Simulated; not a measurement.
```yaml
crystal:
  periodic: [false, false, false]
  atoms:
    - {symbol: Al, position_ang: [0.047104, 0.187557, 0.668077]}
    - {symbol: C, position_ang: [1.436323, 0.056564, -0.667683]}
    - {symbol: F, position_ang: [-0.016438, -0.879536, 1.927624]}
    - {symbol: S, position_ang: [-1.508624, 1.709504, 0.626665]}
    - {symbol: H, position_ang: [1.338606, 0.831181, -1.431437]}
    - {symbol: H, position_ang: [1.406948, -0.917331, -1.164595]}
    - {symbol: H, position_ang: [2.425182, 0.152273, -0.210197]}
    - {symbol: H, position_ang: [-2.077703, 1.244927, 1.753036]}
basis:
  gaussian: {orbitals: def2-TZVPP}
hamiltonian: {xc: {name: wB97M-V}}
```

Work out the structure from the coordinates.

Formula CH4AlFS. The point group is Cs. Coordination: 1 Al trigonal planar; 1 C tetrahedral; 1 S bent.

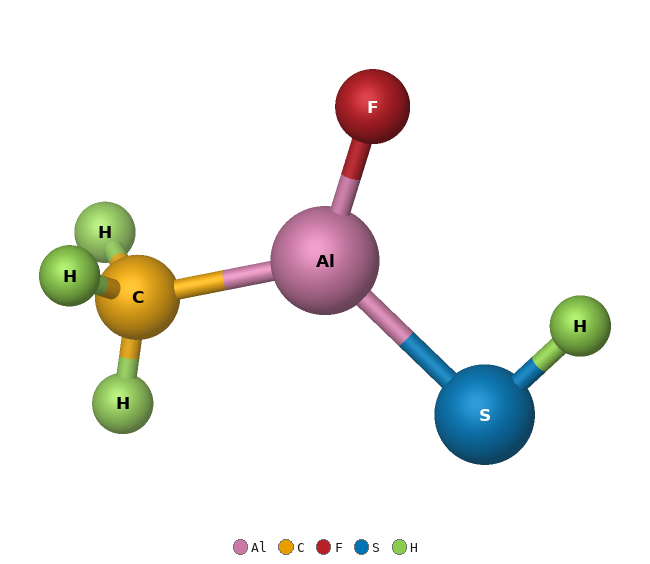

The picture comes from a calculation with the program.

Run time: the wB97M-V/def2-TZVPP run behind this (8 atoms in its input) needed 6.5 s of wall time on 4 threads (processor not recorded). The program was a development build.
